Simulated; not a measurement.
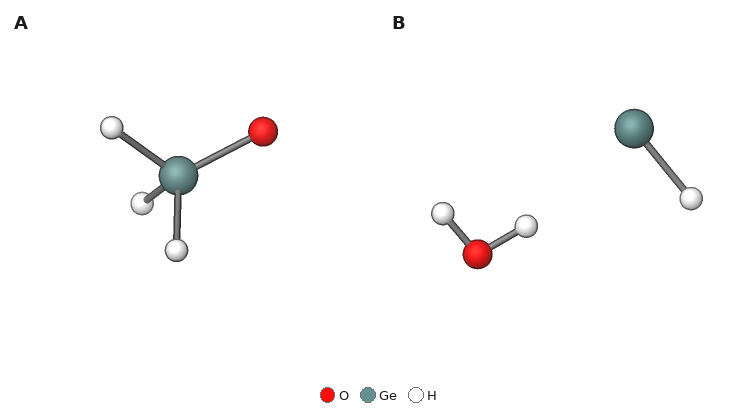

2 stationary structures of one formula. Charge −1, singlet. Geometries: PBE0-D4/def2-TZVPD. Electronic energies: RHF-CCSD(T) (frozen core)/def2-TZVPPD, without zero-point energy. No frequency run is at hand to confirm each as a minimum.

**Which is lowest in energy, and by how much?**

A is lowest (C3v); B lies 1.757 eV above it.

Cost: of two timed runs behind this (CCSD(T)/def2-TZVPPD), the shorter took 7 s of wall time and the longer 49 s, on 2 threads of Arm Neoverse V2. Shared hosts; development build.
